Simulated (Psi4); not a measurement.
**TPSS/cc-pVTZ (density fitting with cc-pvtz-jkfit, sweep point 4) run of C2H6BFO (SMILES COB(C)F)**

Aim: the vertical singlet–triplet gap of C2H6BFO at TPSS/cc-pVTZ (density fitting with cc-pvtz-jkfit, sweep point 4), from 2 runs. 

The calculation is run with Psi4 1.11.

### Step 1. The molecule

The species is C2H6BFO (11 atoms), meant as a singlet with charge 0. As SMILES, `COB(C)F`. Geometry: relaxed at PBE0-D4/def2-TZVP. This is one conformer, not always the lowest.

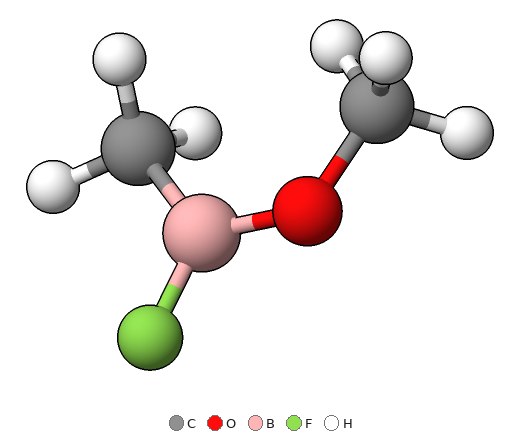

Viewed from a chosen angle; carbon grey, oxygen red, boron pink, fluorine green, hydrogen white.

### Step 2. The energy at TPSS/cc-pVTZ (density fitting with cc-pvtz-jkfit, sweep point 4)

File calc.py:

```python
import psi4

psi4.set_memory('1600 MB')
psi4.set_num_threads(1)
psi4.core.set_output_file('run.log', False)

geom = psi4.geometry("""
0 1
C     -2.57834232     1.34378425     1.01761752
O     -0.45542400     2.32020574    -0.25567994
B      1.54692981     0.91217080    -0.96168162
C      1.87687599    -1.99914127    -0.51135989
F      3.36220072     2.20190888    -2.14672888
H     -2.75616555     2.28108841     2.84762830
H     -4.26908029     1.74667386    -0.09448631
H     -2.44530561    -0.69485230     1.31921781
H      1.79070448    -2.46987204     1.50044254
H      3.68005266    -2.66980507    -1.24740821
H      0.37095324    -3.07987564    -1.42863295
units au
symmetry c1
""")

options = {'basis': 'cc-pVTZ', 'puream': True, 'scf_type': 'df', 'dft_radial_points': 99, 'dft_spherical_points': 590, 'df_basis_scf': 'cc-pvtz-jkfit'}
psi4.set_options(options)

energy_value = psi4.energy("tpss")
print(f'tpss energy: {energy_value:.10f} Eh')
for k, v in sorted(psi4.core.scalar_variables().items()):
    print(f'{k:45s} {v:18.10f}')
```

Command:

```sh
$ python calc.py
```

run.log:

```text
[...]
  Running in c1 symmetry.
[...]
  Nuclear repulsion =  171.585248869805810
[...]
  Multiplicity = 1
[...]
  Nalpha       = 20
  Nbeta        = 20
[...]
    Number of basis functions: 234
[...]
   @DF-RKS iter   1:  -279.45705126306598   -2.67884e-01   4.73477e-03 DIIS/ADIIS
[...]
   @DF-RKS iter   9:  -279.99503773371634   -1.98266e-07   7.15996e-07 DIIS
[...]
    Orbital Energies [Eh]
    ---------------------
    Doubly Occupied:
       1A    -24.392136     2A    -18.902802     3A    -10.045732
       4A     -9.969955     5A     -6.639185     6A     -1.115751
       7A     -0.976126     8A     -0.657752     9A     -0.654071
      10A     -0.496246    11A     -0.455865    12A     -0.428848
      13A     -0.424828    14A     -0.387874    15A     -0.375191
      16A     -0.359375    17A     -0.354218    18A     -0.320785
      19A     -0.276403    20A     -0.276140
[...]
  @DF-RKS Final Energy:  -279.99503773371634
   => Energetics <=
    Nuclear Repulsion Energy =            171.5852488698058096
    One-Electron Energy =                -723.2338395347621827
    Two-Electron Energy =                 308.0250875061119018
    DFT Exchange-Correlation Energy =     -36.3715345748718732
    Empirical Dispersion Energy =           0.0000000000000000
    VV10 Nonlocal Energy =                  0.0000000000000000
    Total Energy =                       -279.9950377337163445
[...]
 Multipole Moments:
 ------------------------------------------------------------------------------------
     Multipole            Electronic (a.u.)      Nuclear  (a.u.)        Total (a.u.)
 ------------------------------------------------------------------------------------
 L = 1.  Multiply by 2.5417464519 to convert [e a0] to [Debye]
 Dipole X            :          5.1859938           -5.8590210           -0.6730272
 Dipole Y            :          5.3280689           -5.9568826           -0.6288137
 Dipole Z            :         -3.7295015            4.2002344            0.4707329
 Magnitude           :                                                    1.0343896
[...]
```

On the terminal:

```text
tpss energy: -279.9950377337 Eh
CURRENT ENERGY                                   -279.9950377337
CURRENT REFERENCE ENERGY                         -279.9950377337
DD SOLVATION ENERGY                                 0.0000000000
DFT FUNCTIONAL TOTAL ENERGY                      -279.9950377337
DFT TOTAL ENERGY                                 -279.9950377337
DFT VV10 ENERGY                                     0.0000000000
DFT XC ENERGY                                     -36.3715345749
GRID ELECTRONS ALPHA                               19.9999996455
GRID ELECTRONS BETA                                19.9999996455
GRID ELECTRONS TOTAL                               39.9999992910
NUCLEAR REPULSION ENERGY                          171.5852488698
ONE-ELECTRON ENERGY                              -723.2338395348
PCM POLARIZATION ENERGY                             0.0000000000
PE ENERGY                                           0.0000000000
SCF ITERATION ENERGY                             -279.9950377337
SCF ITERATIONS                                      9.0000000000
SCF TOTAL ENERGY                                 -279.9950377337
TWO-ELECTRON ENERGY                               308.0250875061
XC GRID RADIAL POINTS                              99.0000000000
XC GRID SPHERICAL POINTS                          590.0000000000
XC GRID TOTAL POINTS                           606290.0000000000
```

It took 82 s on 1 thread of AMD EPYC 9R45 (Zen 5), shared host; peak memory 1.3 GiB.

### Step 3. The triplet, same level

File job.py:

```python
import psi4

psi4.set_memory('1600 MB')
psi4.set_num_threads(1)
psi4.set_output_file('output.dat', False)

m = psi4.geometry("""
0 3
C     -2.57834232     1.34378425     1.01761752
O     -0.45542400     2.32020574    -0.25567994
B      1.54692981     0.91217080    -0.96168162
C      1.87687599    -1.99914127    -0.51135989
F      3.36220072     2.20190888    -2.14672888
H     -2.75616555     2.28108841     2.84762830
H     -4.26908029     1.74667386    -0.09448631
H     -2.44530561    -0.69485230     1.31921781
H      1.79070448    -2.46987204     1.50044254
H      3.68005266    -2.66980507    -1.24740821
H      0.37095324    -3.07987564    -1.42863295
units bohr
symmetry c1
""")

psi4.set_options({
    'basis': 'cc-pVTZ',
    'reference': 'uks',
    'puream': True,
    'scf_type': 'df',
    'dft_radial_points': 99,
    'dft_spherical_points': 590,
    'df_basis_scf': 'cc-pvtz-jkfit',
    'maxiter': 100,
})

result, w = psi4.energy("tpss", return_wfn=True)
print(f'total energy {result:.8f} hartree = {result * 27.211386:.5f} eV')
```

Command:

```sh
$ python job.py
```

output.dat:

```text
[...]
  Running in c1 symmetry.
[...]
  Nuclear repulsion =  171.585248869805810
[...]
  Multiplicity = 3
[...]
  Nalpha       = 21
  Nbeta        = 19
[...]
    Number of basis functions: 234
[...]
   @DF-UKS iter   1:  -279.18680813971343    2.35954e-03   4.44887e-03 ADIIS/DIIS
[...]
   @DF-UKS iter  17:  -279.72675089392266   -3.14154e-07   5.24733e-07 DIIS
[...]
   @S^2 Observed:                2.004117593E+00
[...]
    Orbital Energies [Eh]
    ---------------------
    Alpha Occupied:
       1A    -24.386184     2A    -18.949303     3A    -10.069832
       4A    -10.010636     5A     -6.589933     6A     -1.108485
       7A     -1.012571     8A     -0.680820     9A     -0.675262
      10A     -0.517209    11A     -0.466672    12A     -0.452454
      13A     -0.445035    14A     -0.393936    15A     -0.385428
      16A     -0.374240    17A     -0.362954    18A     -0.342321
      19A     -0.317229    20A     -0.300961    21A     -0.015900
    Alpha Virtual:
      22A      0.011995    23A      0.043960    24A      0.061672
      25A      0.078014    26A      0.086199    27A      0.086915
[...]
  @DF-UKS Final Energy:  -279.72675089392266
   => Energetics <=
    Nuclear Repulsion Energy =            171.5852488698058096
    One-Electron Energy =                -722.6257047635247091
    Two-Electron Energy =                 307.6398047446297142
    DFT Exchange-Correlation Energy =     -36.3260997448334564
    Empirical Dispersion Energy =           0.0000000000000000
    VV10 Nonlocal Energy =                  0.0000000000000000
    Total Energy =                       -279.7267508939226559
  UHF NO Occupations:
  HONO-2 :   19  A 1.9992585
  HONO-1 :   20  A 1.0000000
[...]
 Multipole Moments:
 ------------------------------------------------------------------------------------
     Multipole            Electronic (a.u.)      Nuclear  (a.u.)        Total (a.u.)
 ------------------------------------------------------------------------------------
 L = 1.  Multiply by 2.5417464519 to convert [e a0] to [Debye]
 Dipole X            :          4.7268184           -5.8590210           -1.1322025
 Dipole Y            :          5.3816718           -5.9568826           -0.5752108
 Dipole Z            :         -3.5942939            4.2002344            0.6059405
 Magnitude           :                                                    1.4070941
[...]
```

The script printed:

```text
total energy -279.72675089 hartree = -7611.75259 eV
```

Wall time 4.3 min (1 thread of AMD EPYC 9R45 (Zen 5), shared host); peak memory 1.3 GiB.

### Step 4. What came out

At TPSS/cc-pVTZ (density fitting with cc-pvtz-jkfit, sweep point 4):

| quantity | value |
| --- | --- |
| singlet: total energy | -279.99504 Eh |
| singlet: dipole moment | 2.63 D |
| singlet: HOMO energy | -7.51 eV |
| singlet: LUMO energy | 0.21 eV |
| singlet: HOMO–LUMO gap | 7.73 eV |
| triplet: total energy | -279.72675 Eh |
| triplet: dipole moment | 3.58 D |
| triplet: HOMO energy (highest over α and β) | -0.43 eV |
| triplet: ⟨S²⟩ | 2.004 |
| vertical energy of the triplet above the singlet | 7.300 eV |

**Reading.** At this shape the triplet lies 7.30 eV (704 kJ/mol) above the singlet.
